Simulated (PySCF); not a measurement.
# C2H3N3: saddle-point search

C2H3N3 (1h-1,2,4-triazole), computed with B3LYP-D3(BJ)/def2-SVP saddle search from the GFN2-xTB point and Hessian, gas phase (PySCF 2.14.0).

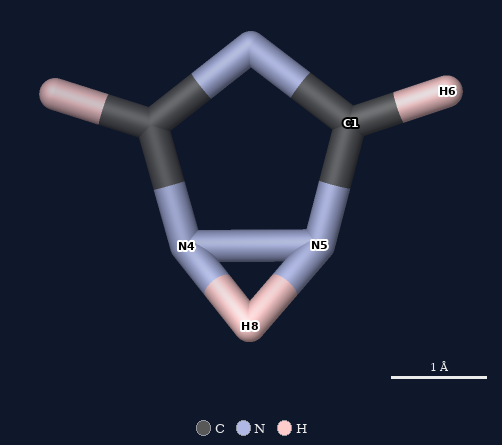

*The starting structure (stick view, seen on its broad side; atoms are numbered from 1 in the order of the input).*

### Input file
```
{"job": {"xc": "B3LYP", "basis": "def2-SVP", "kind": "refine"}, "charge": 0, "multiplicity": 1}
C      0.058012     0.792055    -0.794321
N     -1.080533     0.525578    -0.170401
C     -0.786107    -0.476578     0.645424
N      0.468004    -0.890135     0.510479
N      1.032371    -0.041944    -0.452115
H      0.179548     1.566033    -1.523755
H     -1.484592    -0.935016     1.314631
H      1.613296    -0.539993     0.470057
```

The first line tells a small driver script what to run in PySCF; the rest is the geometry in Å.

Launched with:
```bash
OMP_NUM_THREADS=1 python <driver script> task.json out
```

### The program's output
```
step      E/eV     max force
  0     -6584.85207   1.1970
  1     -6585.00227   0.4239
  2     -6585.04248   0.2407
  3     -6585.04871   0.0625
  4     -6585.04894   0.0181
  5     -6585.04895   0.0049
```

### Trajectory as extended XYZ (Å, eV, eV/Å), 6 frames, from step=0 to step=5
```
8
Properties=species:S:1:pos:R:3:forces:R:3 step=0 energy=-6584.85207
C     0.0580    0.7921   -0.7943   -0.0210   0.2880   0.1980
N    -1.0805    0.5256   -0.1704   -0.7990   0.2440  -0.2530
C    -0.7861   -0.4766    0.6454   -0.0450   0.2510   0.2390
N     0.4680   -0.8901    0.5105   -0.1460  -0.9940  -0.0450
N     1.0324   -0.0419   -0.4521    0.3610  -0.2310  -0.9090
H     0.1795    1.5660   -1.5238    0.1710   0.5370  -0.4910
H    -1.4846   -0.9350    1.3146   -0.4180  -0.3480   0.5130
H     1.6133   -0.5400    0.4701    0.8980   0.2530   0.7500
8
Properties=species:S:1:pos:R:3:forces:R:3 step=1 energy=-6585.00227
C     0.0637    0.7958   -0.7934    0.0050   0.0180   0.0100
N    -1.0806    0.5399   -0.1578   -0.2060   0.1480   0.0110
C    -0.7836   -0.4776    0.6517    0.0000   0.0100   0.0170
N     0.4550   -0.9493    0.4640    0.2530  -0.2950   0.0090
N     1.0268   -0.0900   -0.5110    0.3190  -0.1950  -0.1050
H     0.1949    1.5848   -1.5267    0.0700   0.1600  -0.0870
H    -1.4850   -0.9399    1.3386   -0.0790  -0.0640   0.1660
H     1.6088   -0.4638    0.5346   -0.3630   0.2180  -0.0200
8
Properties=species:S:1:pos:R:3:forces:R:3 step=2 energy=-6585.04248
C     0.0740    0.7878   -0.7932   -0.0140  -0.1250  -0.0530
N    -1.0693    0.5514   -0.1411    0.0950   0.0250   0.0780
C    -0.7727   -0.4847    0.6508    0.0220  -0.0710  -0.1160
N     0.4537   -0.9926    0.4370   -0.0130  -0.0020   0.1260
N     1.0320   -0.1234   -0.5494    0.0610   0.1110  -0.0030
H     0.2102    1.5909   -1.5169    0.0490   0.0450   0.0090
H    -1.4722   -0.9376    1.3527    0.0170  -0.0050   0.0640
H     1.5443   -0.3918    0.5602   -0.2150   0.0220  -0.1060
8
Properties=species:S:1:pos:R:3:forces:R:3 step=3 energy=-6585.04871
C     0.0751    0.7783   -0.8002   -0.0250   0.0570  -0.0060
N    -1.0648    0.5522   -0.1376    0.0420  -0.0320  -0.0030
C    -0.7711   -0.4935    0.6431   -0.0470   0.0230   0.0330
N     0.4512   -1.0050    0.4321    0.0300  -0.0190   0.0160
N     1.0336   -0.1297   -0.5614    0.0380  -0.0070   0.0020
H     0.2257    1.5974   -1.5062   -0.0180  -0.0320   0.0210
H    -1.4590   -0.9345    1.3672    0.0150   0.0180  -0.0360
H     1.5092   -0.3653    0.5630   -0.0340  -0.0070  -0.0270
8
Properties=species:S:1:pos:R:3:forces:R:3 step=4 energy=-6585.04894
C     0.0761    0.7793   -0.7987   -0.0060  -0.0170   0.0020
N    -1.0629    0.5523   -0.1365    0.0050   0.0030   0.0060
C    -0.7701   -0.4925    0.6445    0.0050  -0.0010  -0.0170
N     0.4519   -1.0062    0.4325   -0.0080  -0.0030   0.0110
N     1.0349   -0.1300   -0.5619    0.0020   0.0130  -0.0060
H     0.2234    1.5957   -1.5065    0.0000   0.0070  -0.0030
H    -1.4600   -0.9341    1.3645   -0.0050  -0.0010   0.0060
H     1.5068   -0.3646    0.5621    0.0050  -0.0030   0.0010
8
Properties=species:S:1:pos:R:3:forces:R:3 step=5 energy=-6585.04895
C     0.0760    0.7790   -0.7989   -0.0030   0.0030   0.0000
N    -1.0628    0.5523   -0.1364    0.0010  -0.0020  -0.0010
C    -0.7702   -0.4927    0.6442   -0.0030   0.0020   0.0010
N     0.4520   -1.0060    0.4328   -0.0010  -0.0040   0.0020
N     1.0350   -0.1297   -0.5617    0.0020   0.0020  -0.0040
H     0.2230    1.5960   -1.5065    0.0010   0.0000   0.0010
H    -1.4603   -0.9338    1.3645    0.0010  -0.0010   0.0000
H     1.5074   -0.3651    0.5620    0.0010   0.0000   0.0000
```

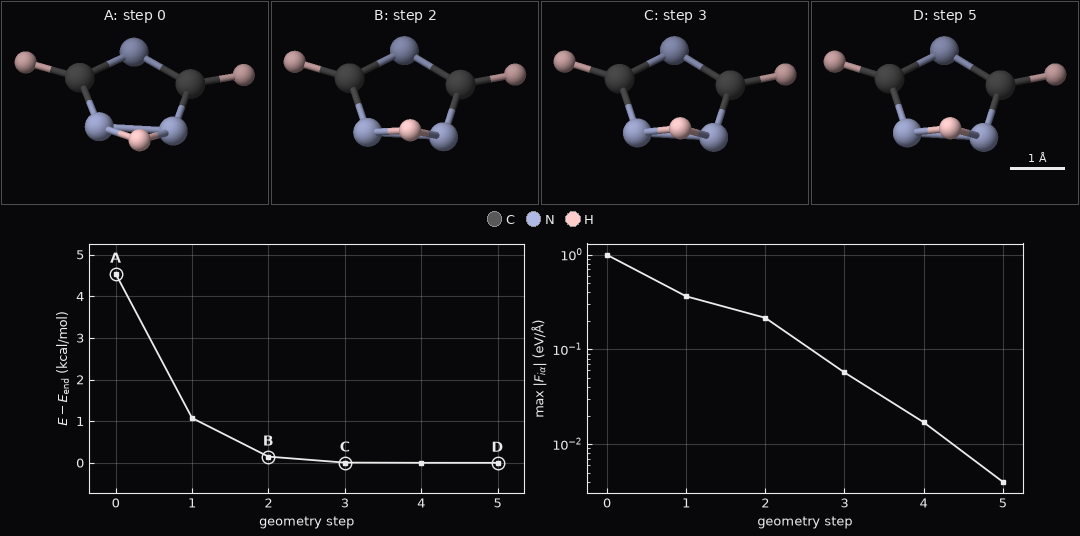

*Frames of the saddle-point search (ball-and-stick view, seen at a tilt) above the curves, on which the letters mark them (steps are counted from 0).*

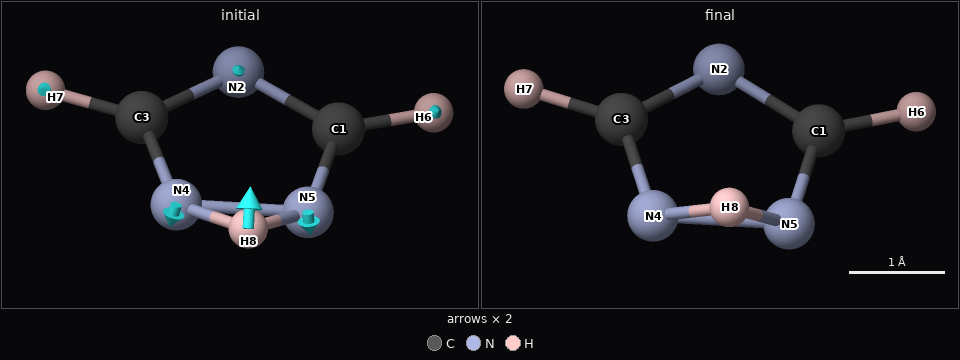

*Before (left) and after (right) the saddle-point search, at one scale (ball-and-stick view, seen at a tilt). The teal arrows give the displacements, magnified 2 times.*

After 5 geometry steps the energy has fallen by 4.54 kcal/mol. The largest force component goes from 0.99 to 0.004 eV/Å. The largest move after the best rigid fit is that of H8, 0.23 Å. Largest moves by element: H 0.23 Å, N 0.14 Å, C 0.02 Å. Among the contacts that change: N4–N5 1.402 → 1.448 Å, N4–H8 1.198 → 1.241 Å, C1–H6 1.070 → 1.091 Å, C1–N2 1.325 → 1.337 Å. Among the angles that change: C1–N5–H8 144.6° → 124.1°. (Atoms are counted from 1 in the order of the input.)

### Results in brief

- outcome: converged
- total energy: −241.996088 hartree
- hardware: 1 CPU thread, shared host
- wall time: 15 s
- peak memory: 0.45 GiB

Hardware used: one thread of AMD EPYC 7B13. The machine was shared with other jobs.
